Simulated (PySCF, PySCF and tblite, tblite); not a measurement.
# C₆H₇ClF₂O: a path driven as rotation about a bond, and NMR exchange, part 2 of 2

PySCF and tblite. Atoms count from 0. Earlier steps stand in the parts before.

### 9 The path in numbers

What the job is given:

```
{"job": {"smiles": "FC(F)[C@@]12C[C@@H](Cl)C[C@@H]1O2", "charge": 0, "mult": 1, "motion": "rotation", "what": "crowded single bond", "atoms": [1, 3], "drives": [{"terms": [["t", [0, 1, 3, 4], 0.1111111111111111], ["t", [0, 1, 3, 8], 0.1111111111111111], ["t", [0, 1, 3, 9], 0.1111111111111111], ["t", [2, 1, 3, 4], 0.1111111111111111], ["t", [2, 1, 3, 8], 0.1111111111111111], ["t", [2, 1, 3, 9], 0.1111111111111111], ["t", [10, 1, 3, 4], 0.1111111111111111], ["t", [10, 1, 3, 8], 0.1111111111111111], ["t", [10, 1, 3, 9], 0.1111111111111111]], "by": 120, "n": 8}], "study": "path", "level": {"kind": "nmr", "xc": "PBE0", "basis": "pcSseg-1"}, "fields": [360, 500, 800], "first": 2, "seed": 881, "kind": "path"}, "charge": 0, "multiplicity": 1}
F     -2.459405     0.752118    -1.014296
C     -2.209587    -0.065857     0.040204
F     -2.722556    -1.270594    -0.294070
C     -0.724113    -0.155207     0.292421
C      0.149924    -0.952920    -0.657217
C      1.570275    -0.523682    -0.261921
Cl     2.694857    -0.626825    -1.636068
C      1.455297     0.913023     0.271370
C      0.055559     0.961014     0.844443
O     -0.305728    -0.144066     1.628094
H     -2.759844     0.314979     0.913643
H      0.001732    -2.027082    -0.557870
H     -0.080223    -0.654836    -1.681853
H      1.962649    -1.185108     0.512242
H      1.531555     1.636294    -0.541550
H      2.219998     1.131102     1.014741
H     -0.387388     1.909677     1.117776
```

What it wrote:

```text
stationary points (kcal/mol above the start)
  n  kind          group   xTB      DFT    lowest mode
  0  minimum      C1       0.00     0.00      42.6
  1  saddle       C1       4.02     4.41     -45.5
  2  minimum      C1       2.91     1.32      35.7

GFN2-xTB energies: T/K, barrier G, reaction G (kcal/mol), k forward, k back (1/s)
 150.00     4.22     2.90   2.24e+06   3.75e+10
 200.00     4.34     2.89   7.52e+07   1.09e+11
 250.00     4.48     2.89   6.37e+08   2.13e+11
 298.15     4.61     2.88   2.58e+09   3.33e+11
 350.00     4.77     2.87   7.66e+09   4.75e+11
 400.00     4.93     2.86   1.69e+10   6.21e+11
 500.00     5.26     2.85   5.23e+10   9.19e+11

PBE0/pcSseg-1 + D3(BJ) energies: T/K, barrier G, reaction G (kcal/mol), k forward, k back (1/s)
 150.00     4.61     1.31   5.93e+05   4.84e+07
 200.00     4.74     1.31   2.78e+07   7.43e+08
 250.00     4.87     1.30   2.87e+08   3.92e+09
 298.15     5.01     1.29   1.32e+09   1.17e+10
 350.00     5.17     1.28   4.33e+09   2.75e+10
 400.00     5.32     1.28   1.03e+10   5.12e+10
 500.00     5.66     1.26   3.51e+10   1.25e+11
```

Barriers by level (kcal/mol; entropies in cal/(mol K)). Zero-point and thermal terms come from xTB in every row. ΔG‡ leaves symmetry out; the rate counts one path; effective ΔG‡, where given, is the barrier that would give that rate by Eyring's equation alone:

```
                 level   ΔE‡  with zero-point   ΔH‡   ΔS‡  ΔG‡ (298 K)  ΔE of reaction  k at 298 K (1/s)  effective ΔG‡
              GFN2-xTB  4.02             3.97  3.42  -4.0         4.61            2.91           2.6e+09           4.61
PBE0/pcSseg-1 + D3(BJ)  4.41             4.37  3.81  -4.0         5.01            1.32           1.3e+09           5.01
```

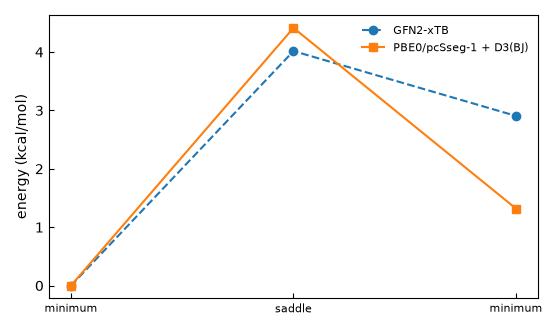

The xTB stationary points, at both levels.

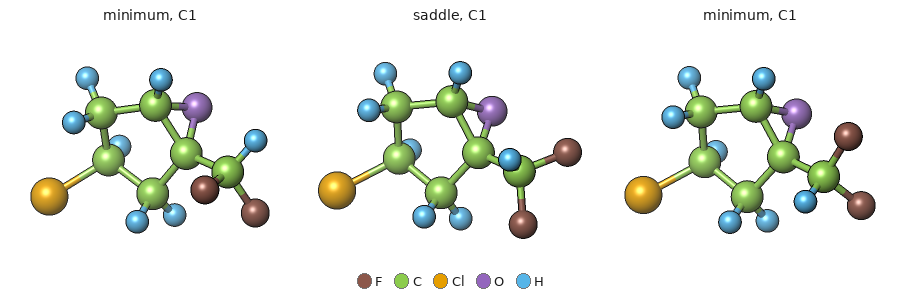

The stationary points in order.

Sites that the driver pairs across this motion, and where their lines would merge (no couplings; faster rotations or exchange between molecules can average them sooner):

```csv
nucleus,sites: shielding (ppm),proton frequency (MHz),spread (Hz),coalescence (K),lines at 298 K
¹⁹F,F2: 310.0; F2 (end): 322.8,800,9640,not given,–
¹⁹F,F0: 309.5; F0 (end): 321.4,800,8974,not given,–
¹⁷O,O9: 288.1; O9 (end): 296.6,800,922,not given,–
¹³C,C1: 62.9; C1 (end): 66.8,800,786,not given,–
¹³C,C4: 148.9; C4 (end): 145.9,800,597,not given,–
¹³C,C8: 131.4; C8 (end): 129.3,800,440,not given,–
¹H,H12: 29.64; H12 (end): 30.08,800,349,not given,–
¹H,H10: 25.81; H10 (end): 25.38,800,342,not given,–
```

A dash: the driver gave no coalescence for this row (it judged the minor form too scarce).

Rows that set an atom against itself at the end compare its shielding in the two forms.

Lines of quadrupolar nuclei are broad, so their coalescence could hardly be seen.

### 10 Nudged elastic band

What the job is given:

```
{"job": {"spring": 50, "steps": 30, "start": "idpp", "xc": "GFN2-xTB", "basis": "xTB", "kind": "neb"}, "charge": 0, "multiplicity": 1}
F     -2.459405     0.752118    -1.014296
C     -2.209587    -0.065857     0.040204
F     -2.722556    -1.270594    -0.294070
C     -0.724113    -0.155207     0.292421
C      0.149924    -0.952920    -0.657217
C      1.570275    -0.523682    -0.261921
Cl     2.694857    -0.626825    -1.636068
C      1.455297     0.913023     0.271370
C      0.055559     0.961014     0.844443
O     -0.305728    -0.144066     1.628094
H     -2.759844     0.314979     0.913643
H      0.001732    -2.027082    -0.557870
H     -0.080223    -0.654836    -1.681853
H      1.962649    -1.185108     0.512242
H      1.531555     1.636294    -0.541550
H      2.219998     1.131102     1.014741
H     -0.387388     1.909677     1.117776
```

What it wrote:

```text
image   E - E0 / eV
  0       0.0000
  1       0.0338
  2       0.1090
  3       0.1708
  4       0.1774
  5       0.1465
  6       0.1260
```

This input is unsound on purpose: springs far too stiff.

The run did not converge, so its numbers are no properties of the molecule.

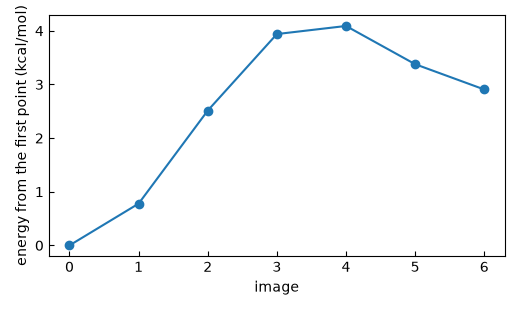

Energy along the band.

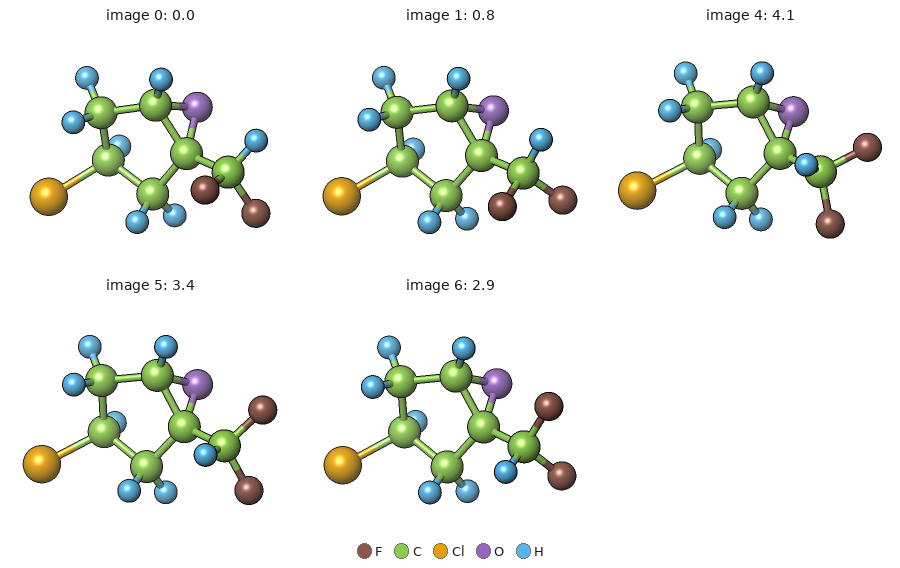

Images along the band, with energies in kcal/mol.

### 11 Summary of results

The summary covers parts 1 to 2.

| quantity | value |
| --- | --- |
| barrier (PBE0/pcSseg-1 + D3(BJ)) | ΔE‡ 4.4, ΔG‡(298 K) 5.0 kcal/mol |
| barrier (GFN2-xTB) | ΔE‡ 4.0 kcal/mol |
| rate at 298 K | 1.3e+09 s⁻¹ |
| end of the path | 1.3 kcal/mol from the start |
| stages that failed or stayed incomplete | 1 |

What this shows: DFT puts the top 4.4 kcal/mol above the start (xTB: 4.0); the rate from the DFT barrier is 1.3e+09 s⁻¹ at 298 K. An error of 1.4 kcal/mol changes that rate tenfold.
